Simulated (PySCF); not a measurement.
## Electronic structure of C4H13NOSi in real space

```xyz
20

C     3.2534    0.3723   -0.3741
C     2.2352   -0.7585   -0.3667
O     0.9444   -0.2304   -0.3219
Si   -0.3752   -0.9654    0.2575
N    -1.5671    0.2567    0.1543
C    -1.5846    1.2716   -0.8698
C    -2.8701   -0.0033    0.6996
H     3.0893    1.0144   -1.2354
H     3.1460    0.9705    0.5270
H     4.2608   -0.0326   -0.4166
H     2.3378   -1.3695   -1.2730
H     2.4044   -1.4121    0.4969
H    -0.6352   -2.2000   -0.5102
H    -0.2285   -1.3173    1.6744
H    -2.2303    0.9886   -1.7109
H    -0.5743    1.4268   -1.2347
H    -1.9607    2.2109   -0.4523
H    -3.2994    0.9177    1.1044
H    -2.7913   -0.7351    1.4980
H    -3.5595   -0.3948   -0.0593
```

Geometry: GFN2-xTB, NEB image 0 of 0 to 8.

All numbers below come from PBE0/pcSseg-1, SCF density, gas phase, non-relativistic (PySCF).

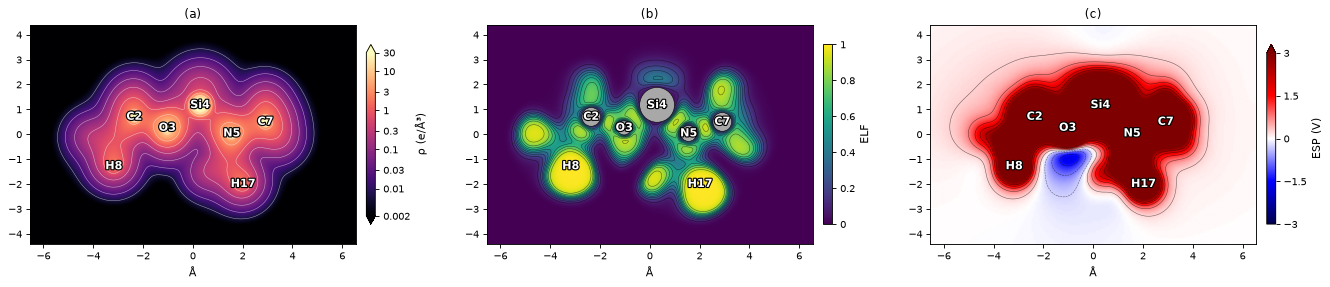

Figure 1. (a) total electron density; (b) electron localisation function; (c) molecular electrostatic potential on the plane of atoms O3, Si4 and N5. Grey discs cover the atomic cores in the ELF map.

Q: Describe what can be read from this map.

A: The section cuts through C, O, Si, N and H sites.
C–O (1.40 Å): ρ at the midpoint is about 2.1 e/Å³, with its minimum of 1.8 e/Å³ about 0.5 Å from C; the ELF peaks at about 0.90 between the atoms: a polar covalent bond.
C–N (1.44 Å): ρ is about 2 e/Å³ halfway; the ELF peaks at about 0.90 between the atoms, as expected for a covalent bond.
Si–O (1.62 Å): ρ is about 1.2 e/Å³ halfway; the ELF peaks at about 0.85 between the atoms (a short, strongly polar bond).
Si–N (1.71 Å): ρ at the midpoint is about 1.1 e/Å³; the ELF peaks at about 0.90 between the atoms: a shared but strongly polarised pair.
The ELF also peaks beside O3, away from the bonds: lone-pair regions.
In this plane, outside the dense part of the molecule, the potential is most negative (−1.7 V) near O3.

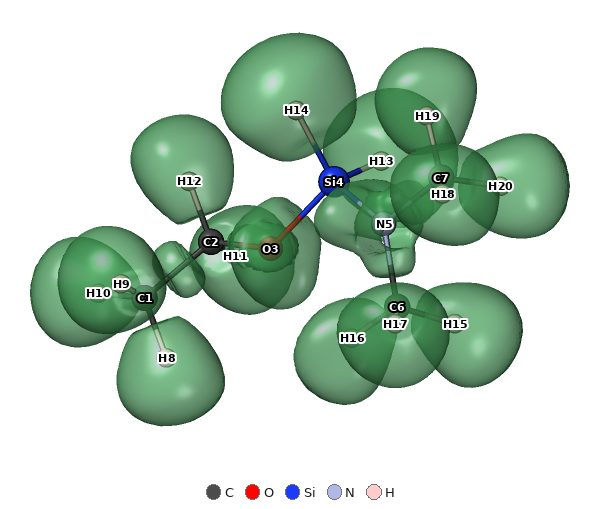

Figure 2. Isosurface of the ELF at 0.75 (green), seen at a tilt. Core shells and regions of very low density are left out.

Q: Identify the bonds, lone pairs and shells in this picture.

A: At this value the surface marks out one region between bonded C–C atoms (shared pairs), 13 regions around hydrogen nuclei, one region on N in which the atom's valence shell and bonds are merged and one region on O in which the atom's valence shell and bonds are merged.

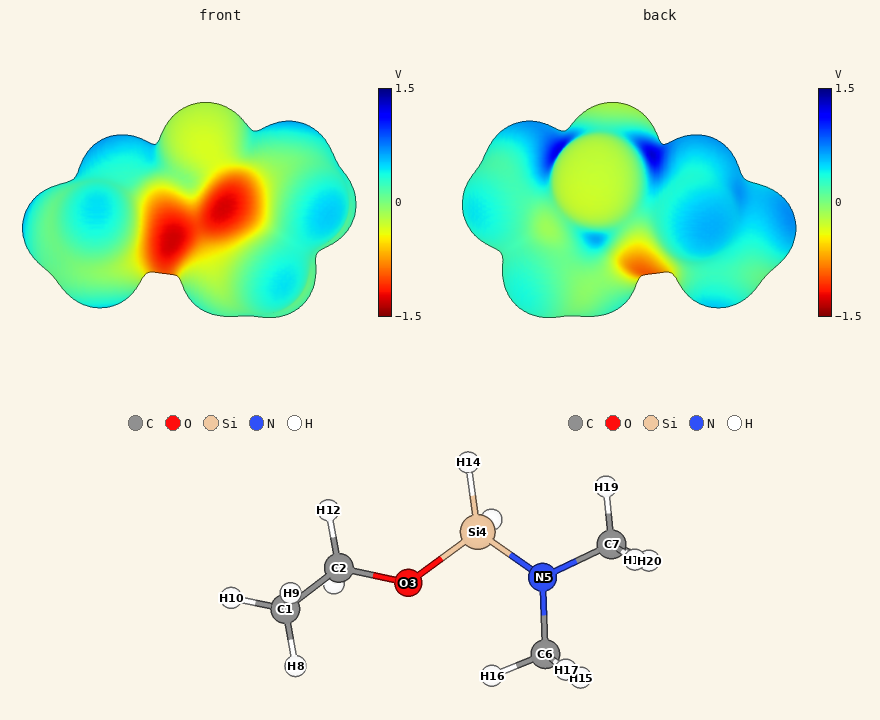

Figure 3. The molecular electrostatic potential painted on the density surface at 0.002 e/bohr³, seen from the front and from behind; the colour scale runs from red (negative) to blue (positive). The bare structure is drawn below in the same view.

Q: Describe the electrostatic potential map.

A: The most negative region (about −1.3 V) lies over O3 and N5, the most positive (about +1.1 V) over Si4.

Q: What dipole moment does the calculation give?

A: Its dipole moment is 0.47 D.

Cost: the PBE0/pcSseg-1 NMR shielding run behind this (20 atoms in its input) needed 1.8 min on one thread (processor not recorded).
